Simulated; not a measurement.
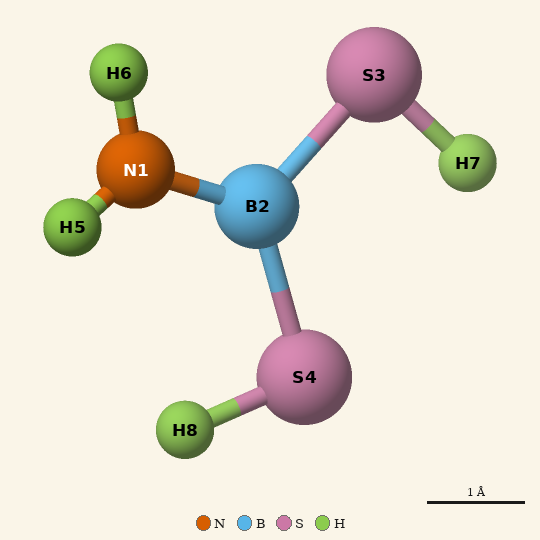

Simulated data, not a measurement (program: the program).

The view is orthographic, and the bar gives the scale. Geometry: atoms displaced at random (about 0.06 Å) from a stationary point of PBE0-D4.

Write Cartesian coordinates in Å in the frame of the picture: x to the right, y up, z towards the viewer, origin at the mean of the atomic positions.

```xyz
8
BH4NS2
N   -1.07   0.47   0.52
B    0.18   0.09  -0.10
S    1.39   1.45  -0.47
S    0.67  -1.67  -0.52
H   -1.72  -0.13   0.80
H   -1.24   1.47   0.71
H    2.35   0.54  -0.80
H   -0.56  -2.21  -0.14
```

The PBE-D4/def2-TZVPP run behind this (8 atoms in its input) needed 2.1 s of wall time on 4 threads (processor not recorded). The program was a development build.
